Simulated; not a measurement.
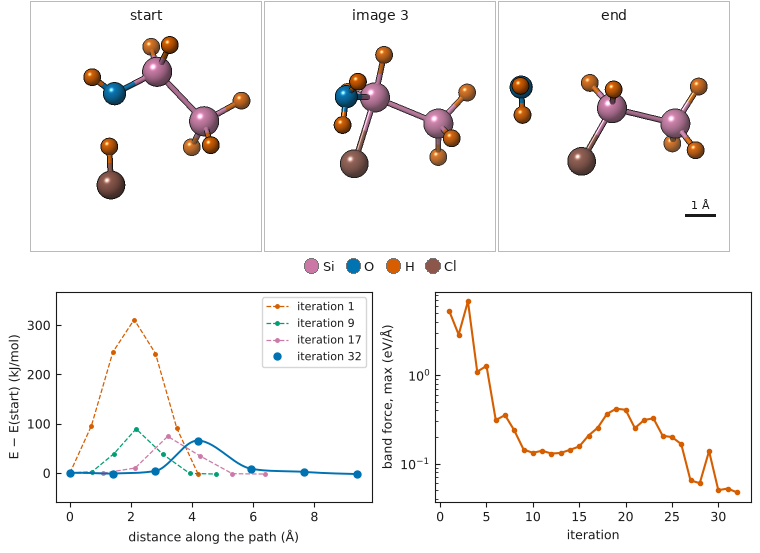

A search for the minimum-energy path of Si2H7OCl by the nudged elastic band. Images are numbered from 0 (start) to 6 (end). The plot follows the band through its iterations. Style: ball-and-stick. Shown at a tilt.

These are results of an electronic-structure code, RKS PBE0-D4/def2-SVP, not measurements. Set-up: 5 movable images; climbing image.

**How did the profile develop, and is the result final?**

The run is converged, with reservations. The band converged in 32 iterations. The largest component of the band force went from 5.2 to 0.047 eV/Å. The climbing image converged on the top of the path. The largest force component is 0.42 eV/Å at the start and 0.27 eV/Å at the end; unless such forces sit on atoms held in place, that end is no minimum, and the barrier measured from it can be far off. The first iteration put the highest image at 311.4 kJ/mol. Forward barrier 65.8 kJ/mol, backward barrier 67.9 kJ/mol, with image 3 at the top; the reaction energy is −2.1 kJ/mol.

The run took about 16 core-minutes on a shared host.

Hardware used: 3 threads of Intel Xeon at 2.3 GHz. The machine was shared, and the program was a development build.
